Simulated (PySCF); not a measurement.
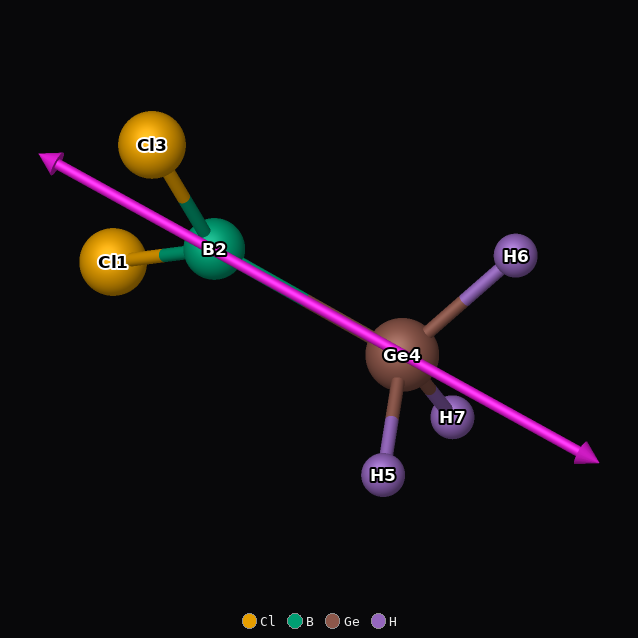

The double arrow shows the direction of the transition dipole to excited singlet state 6 (its length means nothing). The geometry was computed by an optimisation with PBE0-D3(BJ)/def2-SVP. No frequency run is at hand to confirm it as a minimum. Properties computed with TDDFT CAM-B3LYP/def2-SVPD, vertical, gas phase, core orbitals frozen in the response (PySCF 2.14.0).

Question. How is the transition polarised?

Answer. Nearly parallel to the B2–Ge4 bond.

Question. Give its energy, strength and character.

Answer. 7.51 eV (165 nm), oscillator strength 0.13, mainly HOMO → LUMO+1 (weight 0.94); transition dipole 2.16 D.

Run time: the TDDFT CAM-B3LYP/def2-SVPD run behind this (7 atoms in its input) took 51 s (wall time) on one thread of Arm Neoverse V1, with a peak memory of 0.61 GiB. The host was shared with other jobs.
